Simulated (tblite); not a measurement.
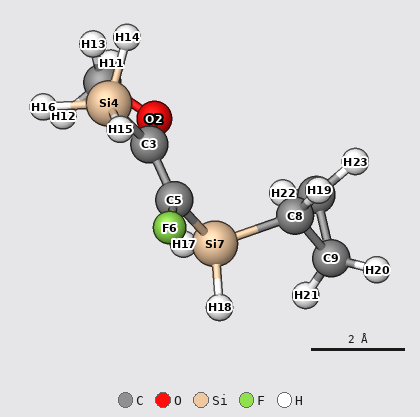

*The input geometry (ball-and-stick view, seen at a tilt; atoms are numbered from 1 in the order of the input).*

## Run report: C$_{6}$H$_{13}$FOSi$_{2}$, geometry relaxation (part 1 of 4)

C$_{6}$H$_{13}$FOSi$_{2}$, computed with GFN2-xTB geometry optimisation, gas phase (tblite 0.8.0).

It belongs to a series of runs on one base structure; here: constitutional isomer.

**The input**
```
{"job": {"kind": "relax", "xc": "GFN2-xTB", "basis": "xTB"}, "charge": 0, "multiplicity": 1}
C      2.471400    -1.630700    -0.207800
O      1.299500    -0.855600     0.124500
C      1.487800     0.500600     0.253700
Si     3.040400     1.133900     0.946500
C      0.519100     1.344400    -0.139100
F      0.680200     2.706300    -0.037200
Si    -1.062400     0.753700    -0.863200
C     -2.252700     0.172800     0.443600
C     -3.628400    -0.105400    -0.143400
C     -2.821100    -1.230200     0.392100
H      2.219700    -2.724000    -0.279800
H      2.799100    -1.246900    -1.206700
H      3.259500    -1.510500     0.555700
H      3.439100     0.350600     2.146500
H      2.971700     2.556900     1.321600
H      4.083600     0.977000    -0.056700
H     -0.895400    -0.288400    -1.844000
H     -1.687900     1.900100    -1.524900
H     -2.152900     0.535600     1.482000
H     -4.421300     0.380800     0.465700
H     -3.731100    -0.076100    -1.241300
H     -2.458700    -1.934600    -0.382300
H     -3.164100    -1.683500     1.350400
```

The first line tells a small driver script what to run in tblite; the rest is the geometry in Å.

Run on 1 CPU thread, shared host.

Run as:
```bash
OMP_NUM_THREADS=1 python <driver script> task.json out
```

**The program's output**
```
step      E/eV     max force
  0    -861.14251    2.530
  1    -861.34977    0.954
  2    -861.48262    0.967
  3    -861.53397    0.536
  4    -861.57830    0.374
  5    -861.60607    0.321
  6    -861.62367    0.343
  7    -861.63767    0.242
  8    -861.64956    0.261
  9    -861.65908    0.200
 10    -861.66748    0.201
 11    -861.67618    0.208
 12    -861.68589    0.220
 13    -861.69505    0.235
 14    -861.70108    0.161
 15    -861.70464    0.140
 16    -861.70767    0.116
 17    -861.71106    0.129
 18    -861.71439    0.142
 19    -861.71677    0.130
 20    -861.71825    0.106
 21    -861.71949    0.089
 22    -861.72082    0.080
 23    -861.72194    0.076
 24    -861.72260    0.054
 25    -861.72301    0.043
 26    -861.72344    0.045
 27    -861.72394    0.056
 28    -861.72439    0.042
 29    -861.72470    0.039
 30    -861.72493    0.039
 31    -861.72518    0.043
 32    -861.72549    0.044
 33    -861.72578    0.035
 34    -861.72599    0.029
 35    -861.72618    0.037
 36    -861.72641    0.053
 37    -861.72670    0.055
 38    -861.72700    0.040
 39    -861.72726    0.033
 40    -861.72746    0.033
 41    -861.72766    0.036
 42    -861.72784    0.029
 43    -861.72798    0.023
 44    -861.72809    0.021
 45    -861.72819    0.023
 46    -861.72829    0.020
 47    -861.72838    0.020
 48    -861.72845    0.018
 49    -861.72854    0.020
 50    -861.72865    0.024
 51    -861.72876    0.021
 52    -861.72886    0.020
 53    -861.72893    0.019
 54    -861.72901    0.025
 55    -861.72912    0.027
 56    -861.72926    0.026
 57    -861.72940    0.026
 58    -861.72955    0.035
 59    -861.72973    0.045
 60    -861.72997    0.042
 61    -861.73027    0.035
 62    -861.73057    0.037
 63    -861.73089    0.060
 64    -861.73128    0.072
 65    -861.73174    0.062
 66    -861.73223    0.042
 67    -861.73268    0.041
 68    -861.73307    0.056
 69    -861.73341    0.060
 70    -861.73368    0.040
 71    -861.73391    0.040
 72    -861.73414    0.041
 73    -861.73443    0.057
 74    -861.73465    0.055
 75    -861.73489    0.039
 76    -861.73505    0.031
 77    -861.73525    0.035
 78    -861.73539    0.047
 79    -861.73569    0.048
 80    -861.73593    0.042
 81    -861.73618    0.037
 82    -861.73643    0.042
 83    -861.73677    0.055
 84    -861.73714    0.050
 85    -861.73744    0.034
 86    -861.73767    0.037
 87    -861.73789    0.040
 88    -861.73811    0.032
 89    -861.73827    0.026
 90    -861.73837    0.029
 91    -861.73844    0.019
 92    -861.73853    0.017
 93    -861.73863    0.019
 94    -861.73877    0.023
 95    -861.73890    0.025
 96    -861.73904    0.028
 97    -861.73921    0.029
 98    -861.73942    0.033
 99    -861.73965    0.028
100    -861.73986    0.031
101    -861.74002    0.032
102    -861.74017    0.026
103    -861.74034    0.033
104    -861.74058    0.034
105    -861.74092    0.033
106    -861.74128    0.042
107    -861.74162    0.034
108    -861.74196    0.047
109    -861.74241    0.054
110    -861.74292    0.047
111    -861.74342    0.041
112    -861.74384    0.051
113    -861.74429    0.060
114    -861.74475    0.063
115    -861.74524    0.055
116    -861.74561    0.037
117    -861.74586    0.027
118    -861.74601    0.022
119    -861.74613    0.023
120    -861.74623    0.023
121    -861.74635    0.022
122    -861.74650    0.025
123    -861.74668    0.031
124    -861.74686    0.034
125    -861.74703    0.034
126    -861.74721    0.030
127    -861.74740    0.026
128    -861.74760    0.031
129    -861.74779    0.033
130    -861.74801    0.036
131    -861.74827    0.035
132    -861.74861    0.036
133    -861.74902    0.036
134    -861.74937    0.041
135    -861.74971    0.043
136    -861.75017    0.041
137    -861.75076    0.050
138    -861.75131    0.064
139    -861.75155    0.056
140    -861.75202    0.036
141    -861.75227    0.034
142    -861.75259    0.034
143    -861.75281    0.035
144    -861.75303    0.028
145    -861.75317    0.024
146    -861.75330    0.019
147    -861.75341    0.020
148    -861.75350    0.018
149    -861.75359    0.018
150    -861.75366    0.014
151    -861.75370    0.009
```

**Trajectory as extended XYZ (Å, eV, eV/Å), 35 of the 152 frames kept, from step=0 to step=151**
```
23
Properties=species:S:1:pos:R:3:forces:R:3 step=0 energy=-861.14251
C     2.4714   -1.6307   -0.2078   -0.4120   0.3160  -0.4390
O     1.2995   -0.8556    0.1245   -0.0700  -0.5640  -0.0570
C     1.4878    0.5006    0.2537   -0.8220  -0.0340  -0.5690
Si    3.0404    1.1339    0.9465    1.9240   0.9940   1.3090
C     0.5191    1.3444   -0.1391    0.6000  -0.1880   0.1010
F     0.6802    2.7063   -0.0372    0.1790  -0.7010   0.2030
Si   -1.0624    0.7537   -0.8632   -0.8480   0.1200  -0.3070
C    -2.2527    0.1728    0.4436   -0.0080  -0.8490   0.2340
C    -3.6284   -0.1054   -0.1434   -0.3680   0.9910   0.6810
C    -2.8211   -1.2302    0.3921   -0.3140  -0.5640   0.1330
H     2.2197   -2.7240   -0.2798   -0.1570   1.1920   0.0870
H     2.7991   -1.2469   -1.2067    0.1640  -0.5510   0.6860
H     3.2595   -1.5105    0.5557   -0.2560  -0.0060  -0.3800
H     3.4391    0.3506    2.1465   -0.1350   0.1470  -0.2160
H     2.9717    2.5569    1.3216   -0.1060  -0.3290  -0.0850
H     4.0836    0.9770   -0.0567    0.2510  -0.0130  -0.1900
H    -0.8954   -0.2884   -1.8440    0.2330  -0.3800  -0.3260
H    -1.6879    1.9001   -1.5249    0.0140   0.1810  -0.0950
H    -2.1529    0.5356    1.4820   -0.3790   0.1200  -0.7660
H    -4.4213    0.3808    0.4657    0.2280  -0.8470  -0.8210
H    -3.7311   -0.0761   -1.2413   -0.0890   0.2980   0.8790
H    -2.4587   -1.9346   -0.3823   -0.1530   0.4140   0.8650
H    -3.1641   -1.6835    1.3504    0.5230   0.2510  -0.9270
23
Properties=species:S:1:pos:R:3:forces:R:3 step=4 energy=-861.57830
C     2.4429   -1.5998   -0.2129   -0.0010  -0.0050  -0.1240
O     1.2878   -0.8650    0.1231    0.1250   0.2590   0.0420
C     1.5100    0.4964    0.2471    0.1580  -0.0170   0.0820
Si    3.1250    1.1646    0.9879   -0.1450  -0.0410  -0.1770
C     0.5283    1.3064   -0.1510    0.0370   0.0390  -0.0450
F     0.7018    2.6595   -0.0147    0.0160  -0.2790   0.0670
Si   -1.1021    0.7495   -0.8884    0.3010   0.0130  -0.2210
C    -2.2404    0.1261    0.4438   -0.1540   0.1340  -0.1000
C    -3.6241   -0.0749   -0.1113   -0.1970  -0.0470   0.1270
C    -2.8527   -1.2365    0.3874    0.1110  -0.0470   0.1200
H     2.1888   -2.6517   -0.2759   -0.3530  -0.1160   0.0080
H     2.8252   -1.2796   -1.1838    0.0870   0.0300  -0.1100
H     3.2378   -1.5049    0.5264    0.0400   0.1300   0.1460
H     3.4393    0.3503    2.1556    0.0970  -0.0260   0.1640
H     2.9628    2.5650    1.3261    0.0090   0.0600   0.0540
H     4.1146    0.9793   -0.0713    0.2390   0.0550  -0.0090
H    -0.8762   -0.3131   -1.8668    0.0580  -0.0340  -0.0820
H    -1.6932    1.9253   -1.5382    0.0060   0.0330  -0.0230
H    -2.1846    0.5520    1.4337   -0.0180   0.1510   0.0650
H    -4.4531    0.3303    0.4345   -0.2940  -0.1250   0.1640
H    -3.7419   -0.0401   -1.1775   -0.0960   0.2390  -0.2200
H    -2.4640   -1.9250   -0.3355    0.0350  -0.2440  -0.1690
H    -3.1366   -1.6870    1.3176   -0.0620  -0.1620   0.2400
23
Properties=species:S:1:pos:R:3:forces:R:3 step=9 energy=-861.65908
C     2.4453   -1.6027   -0.2245   -0.0530   0.0080   0.0740
O     1.3108   -0.8479    0.1216   -0.0800   0.0380  -0.0520
C     1.5374    0.5010    0.2511    0.0620   0.0320  -0.0460
Si    3.1510    1.1703    0.9866    0.0170  -0.0670  -0.0720
C     0.5466    1.2915   -0.1627    0.0170  -0.0050   0.0330
F     0.7083    2.6320    0.0091   -0.0520   0.1630   0.0120
Si   -1.0835    0.7412   -0.9178   -0.1030  -0.1100   0.1160
C    -2.2711    0.1455    0.4235    0.0520  -0.0130  -0.0280
C    -3.6613   -0.0898   -0.0980    0.0150  -0.0340  -0.0310
C    -2.8477   -1.2443    0.3951   -0.1240   0.1020  -0.1110
H     2.1102   -2.6375   -0.2728    0.0710  -0.0070  -0.0150
H     2.8440   -1.2879   -1.1951   -0.0120  -0.0790  -0.0020
H     3.2276   -1.4886    0.5329    0.0310  -0.1620  -0.0460
H     3.4589    0.3614    2.1728    0.0680   0.0510  -0.0040
H     2.9662    2.5670    1.3360    0.0370   0.0370   0.0250
H     4.1705    0.9965   -0.0626    0.0460   0.0580   0.1330
H    -0.8540   -0.3287   -1.8968    0.0280   0.0680   0.0190
H    -1.6834    1.9312   -1.5467    0.0890  -0.0570  -0.0240
H    -2.1941    0.5853    1.4136   -0.0110   0.0140  -0.1100
H    -4.5113    0.2747    0.4597    0.0080  -0.1490   0.0690
H    -3.7733    0.0155   -1.1701   -0.1530  -0.0830   0.0980
H    -2.4717   -1.9514   -0.3331   -0.0210   0.0880   0.0580
H    -3.1300   -1.7074    1.3341    0.0680   0.1070  -0.0950
23
Properties=species:S:1:pos:R:3:forces:R:3 step=13 energy=-861.69505
C     2.4385   -1.6122   -0.2240   -0.0470   0.0010  -0.0560
O     1.3150   -0.8335    0.1056    0.0310   0.0670   0.0080
C     1.5572    0.5147    0.2357   -0.0360   0.0540  -0.0360
Si    3.1697    1.1702    0.9813   -0.0120   0.0930   0.0730
C     0.5552    1.3041   -0.1588   -0.0910   0.0460   0.0560
F     0.6917    2.6526    0.0232   -0.0320  -0.1490  -0.0270
Si   -1.0795    0.7213   -0.9084    0.1530   0.1450  -0.1030
C    -2.2972    0.1571    0.4032    0.0070  -0.0150  -0.0060
C    -3.6935   -0.1008   -0.0953   -0.0380   0.1150   0.0560
C    -2.8608   -1.2339    0.3801    0.0990  -0.1090   0.0580
H     2.0799   -2.6385   -0.2740    0.0570  -0.0400   0.0000
H     2.8450   -1.3145   -1.1981    0.0020  -0.0650   0.0300
H     3.2285   -1.5250    0.5300   -0.0530  -0.0730  -0.0220
H     3.4913    0.3865    2.1768    0.0240  -0.0410   0.0270
H     2.9820    2.5645    1.3455    0.0050   0.0360  -0.0040
H     4.2254    1.0239   -0.0212    0.0990  -0.0050  -0.0380
H    -0.8322   -0.3204   -1.9105    0.0330  -0.0100   0.0540
H    -1.6474    1.9115   -1.5567    0.0160   0.0310  -0.0580
H    -2.1990    0.6115    1.3805   -0.0760  -0.0090   0.0640
H    -4.5396    0.2004    0.5012   -0.0320   0.0650   0.0490
H    -3.8421    0.0234   -1.1555   -0.1330  -0.1020  -0.0630
H    -2.4808   -1.9474   -0.3291    0.0810  -0.0220  -0.1710
H    -3.1122   -1.6884    1.3246   -0.0580  -0.0120   0.1100
23
Properties=species:S:1:pos:R:3:forces:R:3 step=18 energy=-861.71439
C     2.4300   -1.6224   -0.2307    0.0130  -0.0050   0.0280
O     1.3232   -0.8200    0.0976   -0.0110   0.0050  -0.0080
C     1.5696    0.5298    0.2265    0.0520  -0.0220   0.0470
Si    3.1866    1.1850    0.9886   -0.0490  -0.0410  -0.0820
C     0.5491    1.3092   -0.1429    0.0500  -0.0240  -0.0160
F     0.6759    2.6548    0.0285    0.0070   0.0370   0.0400
Si   -1.0715    0.7334   -0.9188   -0.0740  -0.0390   0.0460
C    -2.3076    0.1646    0.3886   -0.0110  -0.0020  -0.0140
C    -3.7104   -0.1054   -0.0861   -0.0090  -0.0700  -0.0110
C    -2.8534   -1.2372    0.3777   -0.0620   0.0670  -0.0370
H     2.0700   -2.6484   -0.2756   -0.0750  -0.0040  -0.0180
H     2.8478   -1.3406   -1.2012    0.0210  -0.0050  -0.0440
H     3.2159   -1.5575    0.5262    0.0420   0.0140   0.0360
H     3.5099    0.3909    2.1796   -0.0140  -0.0090  -0.0020
H     2.9904    2.5783    1.3500    0.0040   0.0420   0.0030
H     4.2655    1.0375   -0.0001   -0.0280   0.0080   0.0300
H    -0.8087   -0.3216   -1.9033    0.0260   0.0040   0.0450
H    -1.6268    1.9184   -1.5832    0.0040   0.0460  -0.0560
H    -2.2211    0.6166    1.3716   -0.0150  -0.0090  -0.0440
H    -4.5494    0.1853    0.5306    0.0610   0.0400   0.0170
H    -3.9072   -0.0028   -1.1446    0.0080  -0.0550   0.0510
H    -2.4735   -1.9378   -0.3540   -0.0340   0.0620   0.0840
H    -3.1090   -1.6832    1.3309    0.0960  -0.0390  -0.0970
23
Properties=species:S:1:pos:R:3:forces:R:3 step=22 energy=-861.72082
C     2.4300   -1.6293   -0.2320   -0.0020   0.0090  -0.0050
O     1.3292   -0.8157    0.0924    0.0020  -0.0170  -0.0020
C     1.5771    0.5327    0.2275   -0.0570  -0.0060  -0.0330
Si    3.1899    1.1904    0.9859    0.0040   0.0210   0.0440
C     0.5525    1.3100   -0.1394   -0.0290   0.0150  -0.0140
F     0.6706    2.6576    0.0396    0.0250  -0.0290   0.0350
Si   -1.0750    0.7391   -0.9191    0.0400   0.0440  -0.0160
C    -2.3180    0.1702    0.3782   -0.0040   0.0140  -0.0090
C    -3.7235   -0.1141   -0.0820   -0.0080   0.0570   0.0100
C    -2.8560   -1.2328    0.3737    0.0320  -0.0370   0.0160
H     2.0496   -2.6500   -0.2790   -0.0040   0.0420   0.0050
H     2.8518   -1.3551   -1.2061    0.0020  -0.0140   0.0440
H     3.2148   -1.5697    0.5294   -0.0050  -0.0120  -0.0270
H     3.5145    0.3932    2.1776   -0.0310   0.0130  -0.0240
H     2.9956    2.5872    1.3510    0.0050  -0.0360  -0.0180
H     4.2807    1.0455    0.0134   -0.0190   0.0010  -0.0180
H    -0.7923   -0.3225   -1.8912    0.0030   0.0050   0.0330
H    -1.6143    1.9265   -1.6046    0.0280  -0.0440   0.0100
H    -2.2347    0.6197    1.3610   -0.0030   0.0350  -0.0020
H    -4.5453    0.1864    0.5497   -0.0290   0.0220   0.0230
H    -3.9379   -0.0245   -1.1352   -0.0040  -0.0080  -0.0400
H    -2.4746   -1.9264   -0.3569    0.0110  -0.0360  -0.0660
H    -3.0897   -1.6913    1.3221    0.0430  -0.0400   0.0540
23
Properties=species:S:1:pos:R:3:forces:R:3 step=27 energy=-861.72394
C     2.4284   -1.6303   -0.2316   -0.0080  -0.0050   0.0010
O     1.3286   -0.8159    0.0897   -0.0050   0.0250  -0.0100
C     1.5738    0.5321    0.2241    0.0210   0.0080   0.0190
Si    3.1871    1.1923    0.9863   -0.0380  -0.0190  -0.0370
C     0.5506    1.3126   -0.1382    0.0040   0.0090   0.0220
F     0.6754    2.6573    0.0549    0.0000   0.0010   0.0110
Si   -1.0739    0.7455   -0.9199    0.0140  -0.0190   0.0120
C    -2.3212    0.1743    0.3728    0.0090  -0.0080   0.0030
C    -3.7276   -0.1148   -0.0778    0.0030  -0.0300   0.0060
C    -2.8508   -1.2341    0.3732   -0.0080   0.0210  -0.0090
H     2.0399   -2.6459   -0.2790    0.0020  -0.0340  -0.0010
H     2.8561   -1.3613   -1.2026   -0.0020   0.0160  -0.0170
H     3.2145   -1.5770    0.5274   -0.0050   0.0030   0.0240
H     3.5062    0.3939    2.1742   -0.0140  -0.0170   0.0270
H     2.9975    2.5877    1.3474   -0.0070   0.0160   0.0010
H     4.2772    1.0481    0.0137   -0.0090  -0.0060  -0.0230
H    -0.7835   -0.3242   -1.8774    0.0070  -0.0190  -0.0070
H    -1.6047    1.9253   -1.6155   -0.0080   0.0170  -0.0200
H    -2.2412    0.6287    1.3544    0.0090   0.0070  -0.0080
H    -4.5452    0.1944    0.5581    0.0100  -0.0300  -0.0110
H    -3.9495   -0.0367   -1.1325    0.0050   0.0060   0.0290
H    -2.4760   -1.9232   -0.3698   -0.0130   0.0340   0.0200
H    -3.0665   -1.7019    1.3243    0.0330   0.0240  -0.0320
```

Timing: the GFN2-xTB geometry optimisation behind this (23 atoms in its input) took 1.7 s on one thread of Arm Neoverse V1, with a peak memory of 0.18 GiB. The machine was shared with other jobs.
